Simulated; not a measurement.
GaH5Pd

```
Ga Pd H
1.0
     2.98958    0.00000    0.00000
     0.00000    2.98958    0.00000
     0.00000    0.00000    6.42977
Ga Pd H
1 1 5
Direct
  0.50000 0.50000 0.00000
  0.00000 0.00000 0.50000
  0.00000 0.50000 0.34734
  0.00000 0.50000 0.65266
  0.50000 0.00000 0.34734
  0.50000 0.00000 0.65266
  0.00000 0.00000 0.00000
```

Space group P4/mmm; a cell that goes back to a database of computed crystals (as listed there, or changed since), not necessarily the ambient phase; started from the MgPPd5-123 prototype, which need not be the ambient phase.

Computed with an electronic-structure code, DFT, r2SCAN+rVV10, plane waves, PAW.

The density is the valence pseudo-density of a PAW calculation; it isn't the true density close to the nuclei.

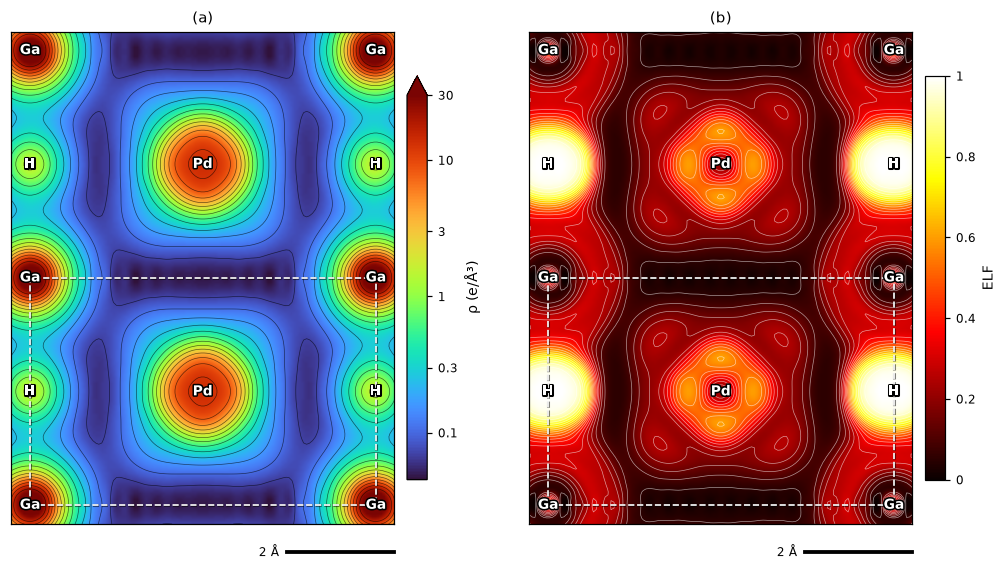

Figure 1. (a) valence pseudo-density; (b) electron localisation function on the (11̄0) plane of the conventional cell.

**What do the fields say about this system?**

Atoms in the plane: Ga, Pd and H.
Ga–H (2.11 Å): ρ is about 0.33 e/Å³ halfway; the ELF climbs to about 1 towards the hydrogen.
Between the atoms the lowest density in this plane is 0.05 e/Å³.
The features right at Ga and Pd lie inside the PAW spheres, where the map follows smoothed inner orbitals and isn't to be read closely.

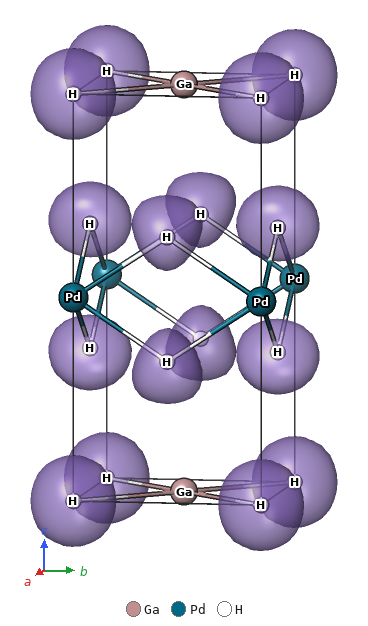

Figure 2. Isosurface of the electron localisation function at 0.75 (purple), seen slightly off an axis. Only the valence region is drawn (cores and ρ < 0.01 e/Å³ removed). Sticks mark near contacts.

**Where are the electrons localised?**

At this value the surface marks out five regions around hydrogen nuclei, counted in one cell of 7 atoms. Regions shared between cells count once. Profiles from the grid: Pd–H (1.79 Å): the ELF climbs to about 1 towards the hydrogen.

The r2SCAN+rVV10 relaxation behind this (7 atoms in its input) took 20 s on 4 threads of Arm Neoverse V1, with a peak memory of 0.6 GiB. Command: `dft run input.yaml --threads 4 --pin off --max-ram 4608MiB --backend cpu --events-out ev --progress --plain --runs-dir out`. The host was shared, so the time is rough. The program was a development build.
